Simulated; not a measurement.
**HfO2 monolayer (2H): a soft mode frozen in**

Aim: this structure of HfO2 monolayer (2H) is to be tested for unstable modes, and one is followed downhill.

Program: an electronic-structure code. Level of theory: DFT PBEsol, scalar-relativistic, plane waves, PAW. Results are calculated unless marked as measured.

## (1) Starting point

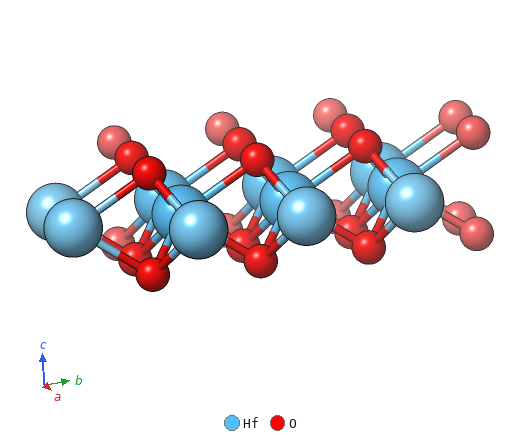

The cell as given, slightly off an axis (hafnium blue, oxygen red). 2×3×1 cells are drawn. Some periodic images of atoms are drawn too.

The cell holds 3 atoms: 1 Hf and 2 O. Its edges and angles: a = 3.084 Å, b = 3.084 Å, c = 28.700 Å, α = 90.0°, β = 90.0°, γ = 120.0°. Vacuum lies along c.

## (2) The dispersion

The cell comes from relaxations at this level that are not shown. Stability and thermal properties need the whole zone. Linear response on a 6×6×1 q mesh gives force constants as far as a supercell of that size would, and the tensors from the zone-centre run are typed in so that the long-range dipole term is interpolated apart.

The input, input.yaml:

```yaml
crystal:
  lattice:
    - [3.0837656031, 0.0, 0.0]
    - [-1.5418828015, 2.6706193516, 0.0]
    - [0.0, 0.0, 28.7]
  atoms:
    - { symbol: Hf, position: [0.3333333333, 0.6666666667, 0.3484320557] }
    - { symbol: O, position: [0.6666666667, 0.3333333333, 0.3887651227] }
    - { symbol: O, position: [0.6666666667, 0.3333333333, 0.3080989888] }
  periodic: [true, true, false]
kpoints:
  mp_grid: { grid: [12, 12, 1] }
hamiltonian:
  xc: pbesol
scf:
  occupations: { method: fixed }
output:
  eigenvalues: true
phonons:
  method: dfpt
  qmesh: [6, 6, 1]
  temperatures: { t_max: 1000, t_step: 50 }
  qpath:
    path:
      - [0.0, 0.0, 0.0]
      - [0.5, 0.0, 0.0]
      - [0.33333333, 0.33333333, 0.0]
      - [0.0, 0.0, 0.0]
    npoints: 10
  isolated: true
  non_analytic_term:
    high_frequency_dielectric_tensor: [[1.6983, 0.0, 0.0], [0.0, 1.6983, 0.0], [0.0, 0.0, 1.116]]
    born_effective_charges:
      - { species: Hf, tensor: [[4.6398, 0.0, 0.0], [0.0, 4.6398, 0.0], [0.0, 0.0, 0.817]] }
      - { species: O, tensor: [[-2.3199, 0.0, 0.0], [0.0, -2.3199, 0.0], [0.0, 0.0, -0.4085]] }
      - { species: O, tensor: [[-2.3199, 0.0, 0.0], [0.0, -2.3199, 0.0], [0.0, 0.0, -0.4085]] }
    source: "zone-centre run at this cell"
```

The run is started by

```
$ dft run input.yaml --threads 8 --pin off --max-ram 14336MiB --backend cpu --events-out ev --progress --plain --runs-dir out
```

Numbers of over 12 decimals in the logs are rounded to 6 here.

The log of the run:

```text
Warning: phonons: the dynamical matrix that this run interpolates holds no multipole term above the dipole-dipole one, and a site of this crystal is no centre of inversion, so its interpolated transverse optical and acoustic branches and sound speeds can stay off near Gamma, and the density of states and the thermodynamics with them. What a run solves at a wave vector of phonons.qpoints, Gamma apart, where the deck admits one, is free of this, and under fd what a larger phonons.supercell samples
Warning: crystal.symmetry: narrowed to the stabiliser of the run's FFT grids — unitary ops 12 → 6. A phonons.method: dfpt run fills in the rows of the dynamical matrix that it does not solve by its symmetry operations, which is exact only for operations that map its FFT grids onto themselves: filled in by any other, the frequencies could depend on the order in which like atoms are typed, or, by more than the grids' own error, on where the crystal sits among the grids' points. Excluded: 6 operations. The run can therefore solve more perturbations, solve them on more k-points, or both, and cost more. [rest of the remark cut]
Engine: dft, aarch64-unknown-linux-gnu
Pseudopotentials: kind: paw
Pseudopotential: Hf, paw, valence charge 26, recommended cutoff 420 eV (normal), Hf.paw
Pseudopotential: O, paw, valence charge 6, recommended cutoff 420 eV (normal), O.paw
Functional definition: PBEsol
  exchange = pbesol_x
  correlation = pbesol_c
Crystal: 3 atoms, lattice volume = 236.361 Å³
Basis set: ecut = 420 eV, 4607 PW (Γ), exchange–correlation on 48×48×384 points (8 copies of the dense FFT grid, shifted against one another)
Bands: 23, of which v1, the nominal top of the filled ones, is band 19 counted from 1 (18 counted from 0)
Symmetry: 12 space group operations
k-points: 19 of 144 (irreducible under 6 space group operations, time reversal used)
Non-local potential: Hf, projectors of the file, l = 0: 3, l = 1: 2, l = 2: 2, l = 3: 3
Non-local potential: O, projectors of the file, l = 0: 2, l = 1: 2, l = 2: 1
PAW form: soft (Blöchl's): semilocal exchange-correlation on the pseudo side does not see the compensation charge
PAW frozen core: Hf, regenerated for the run's functional, and the local potential with it (the file was generated under x = pbe(κ = 0.804, μ = 0.219515), c = pbe(β = 0.066725))
PAW frozen core: O, regenerated for the run's functional, and the local potential with it (the file was generated under x = pbe(κ = 0.804, μ = 0.219515), c = pbe(β = 0.066725))
PAW one-centre angular grid: Hf, 590 points (default); XC on 64 Gauss nodes
PAW one-centre angular grid: O, 110 points (default); XC on 64 Gauss nodes
Initial density: superposition of atomic densities (neutral atoms: chi_scale 0, normalization atom), corrected by the library's trained network
Initial wavefunctions: pseudopotential atomic-orbital guess
Functional: x = pbesol(κ = 0.804, μ = 0.123457), c = pbesol(β = 0.046)
SCF iter   1: F=—  HF=-16722.852973 eV  |F-HF|=—  |Δ(HF+E_count)|=         —  Δρ=6.91e-3  dr2=8.41e-2  ethr=1.77e-3  ⟨swp⟩=6.9  Hψ=2603  notcnv=0  defer=38
preconditioner: auto → Resta (q_TF=auto, 2.012 Å⁻¹)  ε∞=1.7  [insulator: Δε(μ)=1.857 eV  Ē_g=17.494 eV  n_scr=18 (ndim 8)  ℏωp=14.5 eV  f_vac=0.824  ε∞_Penn≈1.7  vacuum switching on, ρ_ref=2.2e-2 e/Å³]
SCF iter   2: F=—  HF=-16722.842916 eV  |F-HF|=—  |Δ(HF+E_count)|=   1.01e-2  Δρ=3.73e-3  dr2=3.12e-2  ethr=2.21e-4  ⟨swp⟩=3.7  Hψ=1110  notcnv=0  defer=38
SCF iter   3: F=—  HF=-16722.836547 eV  |F-HF|=—  |Δ(HF+E_count)|=   6.37e-3  Δρ=1.46e-3  dr2=2.20e-3  ethr=8.21e-5  ⟨swp⟩=3.0  Hψ=869  notcnv=0  defer=38
SCF iter   4: F=—  HF=-16722.836748 eV  |F-HF|=—  |Δ(HF+E_count)|=   2.00e-4  Δρ=2.97e-4  dr2=1.11e-4  ethr=5.78e-6  ⟨swp⟩=4.1  Hψ=1243  notcnv=0  defer=38
SCF iter   5: F=—  HF=-16722.836732 eV  |F-HF|=—  |Δ(HF+E_count)|=   1.58e-5  Δρ=1.10e-4  dr2=1.23e-5  ethr=2.92e-7  ⟨swp⟩=3.4  Hψ=1096  notcnv=0  defer=38
SCF iter   6: F=—  HF=-16722.836740 eV  |F-HF|=—  |Δ(HF+E_count)|=   8.06e-6  Δρ=2.39e-5  dr2=9.86e-7  ethr=3.22e-8  ⟨swp⟩=3.7  Hψ=1060  notcnv=0  defer=38
SCF iter   7: F=—  HF=-16722.836840 eV  |F-HF|=—  |Δ(HF+E_count)|=   1.00e-4  Δρ=6.89e-6  dr2=7.10e-8  ethr=2.59e-9  ⟨swp⟩=3.3  Hψ=1048  notcnv=0  defer=37
SCF iter   8: F=—  HF=-16722.836840 eV  |F-HF|=—  |Δ(HF+E_count)|=   3.93e-8  Δρ=1.78e-6  dr2=7.59e-9  ethr=1.87e-10  ⟨swp⟩=3.6  Hψ=1081  notcnv=0  defer=37
SCF iter   9: F=—  HF=-16722.836840 eV  |F-HF|=—  |Δ(HF+E_count)|=   1.81e-9  Δρ=6.18e-7  dr2=6.49e-10  ethr=2.00e-11  ⟨swp⟩=3.5  Hψ=899  notcnv=0  defer=37
SCF iter  10: F=—  HF=-16722.836840 eV  |F-HF|=—  |Δ(HF+E_count)|=  2.11e-10  Δρ=1.82e-7  dr2=4.57e-11  ethr=1.71e-12  ⟨swp⟩=3.2  Hψ=1015  notcnv=0  defer=37
SCF iter  11: F=-16722.836840 eV  HF=-16722.836840 eV  |F-HF|=1.82e-11  |Δ(HF+E_count)|=  1.82e-11  Δρ=3.17e-8  dr2=1.86e-12  ethr=1.00e-12  ⟨swp⟩=18.0  Hψ=3944  notcnv=0
SCF 1 converged in 11 iterations: F = -16722.836840 eV  dr2 = 1.86e-12
  greatest PAW one-centre occupation: 0.999 electrons in one spin orbital (limit 2), on the Hf atom at site 0 (counted from 0), in its partial waves of l = 3
NSCF: frozen V_eff on 19 k-points
NSCF: frozen V_eff on 43 k-points
DFPT response loops at q = (0, 0, 0) (fractional): preconditioner auto → none (the input reference at scf.mixing.eps_inf says where Resta's filter doesn't serve); β = 0.50; Broyden in place of MSR1
NSCF: frozen V_eff on 156 k-points
DFPT response loops at q = (0, 0.166667, 0) (fractional): mixed as the last ones told, above
NSCF: frozen V_eff on 156 k-points
DFPT response loops at q = (0, 0.333333, 0) (fractional): mixed as the last ones told, above
NSCF: frozen V_eff on 86 k-points
DFPT response loops at q = (0, -0.5, 0) (fractional): mixed as the last ones told, above
NSCF: frozen V_eff on 288 k-points
DFPT response loops at q = (0.166667, 0.166667, 0) (fractional): mixed as the last ones told, above
NSCF: frozen V_eff on 288 k-points
DFPT response loops at q = (0.166667, 0.333333, 0) (fractional): mixed as the last ones told, above
NSCF: frozen V_eff on 156 k-points
DFPT response loops at q = (0.333333, 0.333333, 0) (fractional): mixed as the last ones told, above
SCF converged after 11 iterations
Free energy (F): -16722.836840 eV
Harris-Foulkes:  -16722.836840 eV  (|F-HF|=1.82e-11)
Internal energy: -16722.836840 eV  (E = F + TS)
E sigma→0 (E₀):  -16722.836840 eV
Fermi energy:    -8.226220 eV
--- Per-component energies (eV) ---
  E_band       = -858.201051
  E_kinetic    = 771.477213
  E_local      = -105057.336775  (includes V_loc(G=0)·N_el)
  E_nonlocal   = -1140.582567
  E_hartree    = 51835.947451
  E_xc         = -443.054439
  E_vxc        = -452.425269  (∫ρ·V_xc dr)
  E_paw        = -7111.778232  (= ΣΔE_a)
  E_vpaw       = 1348.766456  (= ΣTr[D̂ρ^β])
  E_aug_tail   = 0.004835  (compensation charges beyond the density's cutoff)
  E_ewald      = 44421.164006
  E_core_change = 1.321667  (= ΣΔE_core)
  E_smearing   = -0.000000  (= −TS)
  E_closure    = -0.000000  (closes the sum)
  Σ components = -16722.836840   (vs F -16722.836840, Δ=0.00e0)
--- Band table (eV; the first three rows and the last of 19) ---
  k-point 0: bands = [... 15 lower, -11.3960, -9.9750, -9.9750, -8.4475, -4.5764, -2.8026, -1.9908, -1.9908]
  k-point 1: bands = [... 15 lower, -11.2864, -10.0870, -10.0699, -8.3833, -4.4591, -2.9425, -1.9507, -1.6782]
  k-point 2: bands = [... 15 lower, -10.9879, -10.3482, -10.3148, -8.2862, -4.8179, -2.2678, -1.9305, -1.8124]
  k-point 18: bands = [... 15 lower, -11.0607, -10.8521, -9.6830, -8.4812, -6.1270, -3.1638, -0.3720, 0.7561]
--- Phonons (Γ-DFPT): 6 representative perturbations + reference (Σ response iterations 24) ---
  ASR residual: 4.544e-5 → 0.000e0 eV/Å²; symmetrization residual: 1.549e-6 eV/Å²
  The last average, over the group as it would stand without the narrowing to the FFT grids, took up to 1.243e-6 eV/Å² of the zone centre's force constants
  ASR residual per site (eV/Å²): 4.54e-5 3.82e-5 3.78e-5
  Γ frequencies (cm⁻¹): -173.50 -173.50 0.00 0.00 0.00 378.99 378.99 552.17 694.78
--- Phonons (arbitrary-q DFPT): 7 irreducible q on the 6×6×1 mesh ---
  q = [0.0000, 0.0000, 0.0000] (star 1, of the zone-centre solve; hermiticity 1.02e-7, symmetrization 8.22e-11, taken by the last average 4.09e-8): -173.50 -173.50 -0.00 0.00 0.00 378.99 378.99 552.17 694.78
  q = [0.0000, 0.1667, 0.0000] (star 6, 9 solved perturbations on 78 of 144 k-point pairs; hermiticity 1.46e-7, symmetrization 1.43e-10, taken by the last average 1.67e-8): -82.52 -70.95 66.97 74.10 129.82 362.07 508.04 551.27 688.64
  q = [0.0000, 0.3333, 0.0000] (star 6, 9 solved perturbations on 78 of 144 k-point pairs; hermiticity 2.40e-7, symmetrization 1.61e-10, taken by the last average 8.84e-8): -80.68 123.96 208.76 234.17 249.06 326.47 454.95 549.03 679.30
  q = [0.0000, -0.5000, 0.0000] (star 3, 9 solved perturbations on 43 of 144 k-point pairs; hermiticity 2.03e-7, symmetrization 1.42e-10, taken by the last average 9.34e-8): -92.83 149.88 259.96 277.37 305.87 306.60 429.62 540.54 675.11
  q = [0.1667, 0.1667, 0.0000] (star 6, 6 solved perturbations in 666 linear systems a pass and spin channel, the states on 144 of 144 k-point pairs; hermiticity 9.15e-8, symmetrization 2.14e-11, taken by the last average 3.54e-7): -73.09 131.40 137.42 199.09 239.74 341.90 467.78 550.44 680.98
  q = [0.1667, 0.3333, 0.0000] (star 12, 9 solved perturbations on 144 of 144 k-point pairs: no pair is spared here; hermiticity 7.60e-8, symmetrization 0.00e0, taken by the last average 2.99e-7): -95.05 182.51 210.26 253.60 330.86 331.98 432.23 535.11 673.77
  q = [0.3333, 0.3333, 0.0000] (star 2, 6 solved perturbations in 327 linear systems a pass and spin channel, the states on 78 of 144 k-point pairs; hermiticity 1.17e-7, symmetrization 4.03e-8, taken by the last average 2.82e-7): -106.00 205.34 230.80 241.50 351.33 365.62 422.04 520.21 670.40
  sum rule: each row above includes the acoustic sum rule's correction from the zone centre's row sums; it moved no ω² by more than (0.81 cm⁻¹)²
  mesh force constants: q→R imaginary residual 4.84e-19; ASR residual 4.544e-5 → 0.000e0 eV/Å²; symmetrization residual 7.105e-15 eV/Å²
  interpolated dispersion: 31 rows × 9 modes
  density of states and harmonic sums: on the 24×24×1 q-mesh, interpolated from the force constants of a 6×6×1 supercell (with the dipole–dipole term of supplied tensors)
  largest difference from the sums on the solved wave vectors: F 4.04e-2 eV, S 5.30e-5 and C_V 1.25e-5 eV/K
  zero-point energy: 0.172720 eV/cell   skipped modes (ω ≤ 0): 74, of them read as no rigid motion or as one in doubt: 71 (1.127e0 modes/cell left out, lowest -173.50 cm⁻¹)   left out of the sums: 1.26e-1 of the cell's modes: C_V's classical limit lies that fraction below 3 k_B per atom; for a crystal, a wire or a layer, F and S can be off by more, and a phonons.interpolated_qmesh denser along its periods is the remedy for the sampling
```

Wall time 6.9 min (8 threads of Arm Neoverse V1, shared host); peak memory 2.2 GiB.

Numbers from this step:

| Quantity | Value |
| --- | --- |
| gap on the k-mesh | 2.004 eV |
| sum-rule residual before enforcement | 4.54e-5 eV/Å² |
| lowest frequency on the path | -173.5 cm⁻¹ |
| point group | -6m2 |
| highest frequency on the path or at a solved wavevector | 694.8 cm⁻¹ |
| area per atom | 2.745 Å² |
| highest optical mode at the zone centre (no LO-TO term) | 694.8 cm⁻¹ |
| lowest optical zone-centre mode | -173.5 cm⁻¹ |
| lowest mode on the q mesh (acoustic modes at Γ apart) | -173.5 cm⁻¹ |

Frequencies (cm⁻¹) solved at each irreducible wavevector; negative means imaginary. Frequencies by wavevector, by row:

| q in reciprocal lattice units | star | mode 1 | mode 2 | mode 3 | mode 4 | mode 5 | mode 6 | mode 7 | mode 8 | mode 9 |
| --- | --- | --- | --- | --- | --- | --- | --- | --- | --- | --- |
| 0 0 0 | 1 | -173.5 | -173.5 | 0 | 0 | 0 | 379 | 379 | 552.2 | 694.8 |
| 0 0.1667 0 | 6 | -82.5 | -71 | 67 | 74.1 | 129.8 | 362.1 | 508 | 551.3 | 688.6 |
| 0 0.3333 0 | 6 | -80.7 | 124 | 208.8 | 234.2 | 249.1 | 326.5 | 454.9 | 549 | 679.3 |
| 0 -0.5 0 | 3 | -92.8 | 149.9 | 260 | 277.4 | 305.9 | 306.6 | 429.6 | 540.5 | 675.1 |
| 0.1667 0.1667 0 | 6 | -73.1 | 131.4 | 137.4 | 199.1 | 239.7 | 341.9 | 467.8 | 550.4 | 681 |
| 0.1667 0.3333 0 | 12 | -95 | 182.5 | 210.3 | 253.6 | 330.9 | 332 | 432.2 | 535.1 | 673.8 |
| 0.3333 0.3333 0 | 2 | -106 | 205.3 | 230.8 | 241.5 | 351.3 | 365.6 | 422 | 520.2 | 670.4 |

Interpolated from a 6×6×1 q mesh, with the LO-TO term (at Γ the limit along the path; where Γ stands inside the path, tables give the limit on arrival). The phonon branches at the labelled points (cm⁻¹):

| point | branch 1 | branch 2 | branch 3 | branch 4 | branch 5 | branch 6 | branch 7 | branch 8 | branch 9 |
| --- | --- | --- | --- | --- | --- | --- | --- | --- | --- |
| Γ | -174 | -174 | 0 | 0 | 0 | 379 | 379 | 552 | 695 |
| M | -93 | 150 | 260 | 277 | 306 | 307 | 430 | 540 | 675 |
| K | -106 | 205 | 231 | 242 | 351 | 366 | 422 | 520 | 670 |
| Γ | -174 | -174 | 0 | 0 | 0 | 379 | 379 | 552 | 695 |

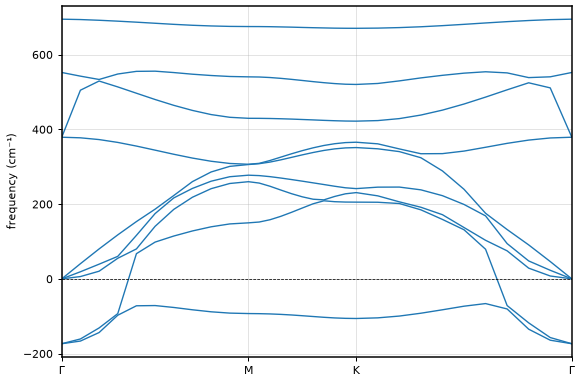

Phonon branches along the path.

Symmetry leaves 7 wavevectors to solve. The lowest mode among them, the acoustic zeros apart, lies at Γ and is imaginary, 173.5i cm⁻¹, so the energy falls along it.

## (3) The mode frozen in, largest atomic shift 0 Å

The mode followed lies at Γ with frequency 173.5i cm⁻¹ and is 2-fold degenerate, the softest among the wavevectors solved. At small amplitude the distorted cell has space group no. 1 by a symmetry search on the positions. The undistorted cell that holds it gives the zero of energy on the same k mesh.

input.yaml, the sections that differ from step 2:

```yaml
scf:
  occupations: { method: gaussian, width: 0.02 }
output:
  forces: true
  stress: true
  eigenvalues: true
# crystal, kpoints, hamiltonian: as in step 2
# phonons: removed
```

The log of the run:

```text
[...]
Crystal: 3 atoms, lattice volume = 236.361 Å³
Basis set: ecut = 420 eV, 4607 PW (Γ), exchange–correlation on 48×48×384 points (8 copies of the dense FFT grid, shifted against one another)
Bands: 23, of which v1, the nominal top of the filled ones, is band 19 counted from 1 (18 counted from 0)
Symmetry: 12 space group operations
[...]
--- Band table (eV; the first three rows and the last of 19) ---
  k-point 0: bands = [... 15 lower, -11.3958, -9.9747, -9.9747, -8.4472, -4.5762, -2.8023, -1.9905, -1.9905]
  k-point 1: bands = [... 15 lower, -11.2862, -10.0867, -10.0696, -8.3831, -4.4589, -2.9422, -1.9504, -1.6779]
  k-point 2: bands = [... 15 lower, -10.9876, -10.3480, -10.3145, -8.2859, -4.8177, -2.2676, -1.9301, -1.8121]
  k-point 18: bands = [... 15 lower, -11.0605, -10.8519, -9.6828, -8.4809, -6.1267, -3.1635, -0.3716, 0.7564]
[key lines of the parts left out:]
SCF converged after 7 iterations
Free energy (F): -16722.836840 eV
Fermi energy:    -7.223930 eV
P = ½ c Tr σ = 0.0014 N/m
```

It took 1.8 s on 8 threads; peak memory 0.6 GiB; 11 s of CPU time.

Numbers from this step:

* energy from the undistorted cell: 0 meV/atom

## (4) The mode frozen in, largest atomic shift 0.14 Å

The atoms are moved along the unstable eigenvector, the largest shift by 0.14 Å, with the cell fixed.

The input, input.yaml:

```yaml
crystal:
  lattice:
    - [3.0837656031, 0.0, 0.0]
    - [-1.5418828015, 2.6706193516, 0.0]
    - [0.0, 0.0, 28.7]
  atoms:
    - { symbol: Hf, position: [0.3333333333, 0.6666666667, 0.3484320557] }
    - { symbol: O, position: [0.6264183526, 0.3422974524, 0.3887651227] }
    - { symbol: O, position: [0.7069149807, 0.3243692143, 0.3080989888] }
  periodic: [true, true, false]
kpoints:
  mp_grid: { grid: [12, 12, 1] }
hamiltonian:
  xc: pbesol
scf:
  occupations: { method: gaussian, width: 0.02 }
output:
  forces: true
  stress: true
  eigenvalues: true
  write_density: true
  write_potential: true
  elf: true
  volumetric_format: npy
```

The log of the run:

```text
[...]
Crystal: 3 atoms, lattice volume = 236.361 Å³
Basis set: ecut = 420 eV, 4607 PW (Γ), exchange–correlation on 48×48×384 points (8 copies of the dense FFT grid, shifted against one another)
Bands: 23, of which v1, the nominal top of the filled ones, is band 19 counted from 1 (18 counted from 0)
Symmetry: 1 space group operations
[...]
k-points: 74 of 144 (time reversal used)
[...]
--- Band table (eV; the first three rows and the last of 74) ---
  k-point 0: bands = [... 15 lower, -11.3583, -9.9354, -9.9336, -8.4741, -4.5750, -2.7283, -2.2473, -2.1935]
  k-point 1: bands = [... 15 lower, -11.2521, -10.0398, -10.0288, -8.4166, -4.4371, -2.9371, -2.3143, -1.8134]
  k-point 2: bands = [... 15 lower, -10.9709, -10.2800, -10.2659, -8.3270, -4.7233, -2.4659, -2.3482, -1.2723]
  k-point 73: bands = [... 15 lower, -11.2043, -10.9046, -9.7176, -8.4629, -5.5358, -1.5594, -1.0445, -0.4770]
[key lines of the parts left out:]
SCF converged after 8 iterations
Free energy (F): -16722.856048 eV
Fermi energy:    -7.123751 eV
P = ½ c Tr σ = 1.2350 N/m
```

Run time: 8.1 s. Hardware: 8 threads; peak memory 0.84 GiB; 61 s of CPU time.

Numbers from this step:

```yaml
gap_on_the_k_mesh: 2.329 eV
energy_from_the_undistorted_cell: -6.403 meV/atom
```

The energy, extrapolated to zero smearing, is -6.40 meV/atom against the undistorted cell.

## (5) Energy along the mode, all amplitudes (two of the runs are shown above)

An imaginary frequency means negative curvature, so the energy should fall and then rise again as anharmonic terms take over.

This step gave:

| Quantity | Value |
| --- | --- |
| depth at the lowest point sampled | 6.403 meV/atom |
| largest atomic shift at that point | 0.14 Å |

Energy from the parent against largest atomic shift:

| largest atomic shift (Å) | energy from the parent (meV/atom) |
| --- | --- |
| 0.000 | 0 |
| 0.040 | -0.905 |
| 0.080 | -3.17 |
| 0.140 | -6.40 |
| 0.220 | -1.57 |
| 0.320 | 37.8 |

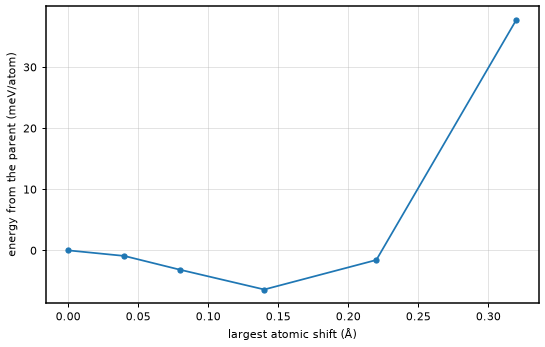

Energy from the parent against largest atomic shift.

Displacement at unit largest shift by atom:

| atom | x (Å) | y (Å) | z (Å) | size |
| --- | --- | --- | --- | --- |
| Hf1 | 0.000 | 0.000 | 0.000 | 0.000 |
| O2 | -0.985 | 0.171 | 0.000 | 1.000 |
| O3 | 0.985 | -0.171 | 0.000 | 1.000 |

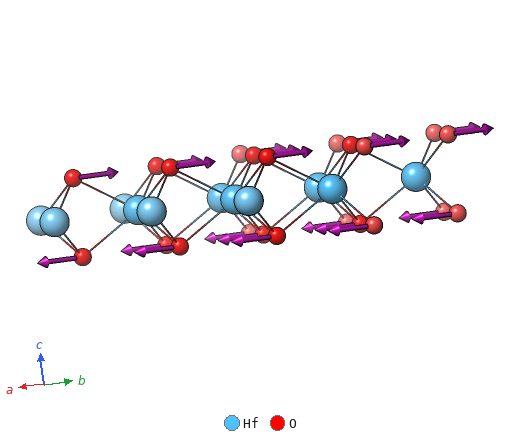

Displacement at unit largest shift as arrows, the longest 1.000 Å. 2×3×1 cells are drawn. Some periodic images of atoms are drawn too.

The lowest of the steps tried is at 0.14 Å, 6.40 meV/atom below the parent; the bottom of the well need not coincide with a step.

(Continued in part 2 of 3.)

[Logs are printed without paths, hosts, clocks, repeated set-up lines and the standing remarks that a program may print on its own settings, such as how far it seeks lower states.]

[Hosts, paths, dates, database ids (printed as entryN), source tags and the programs' standing remarks are cut or masked in the printed files.]
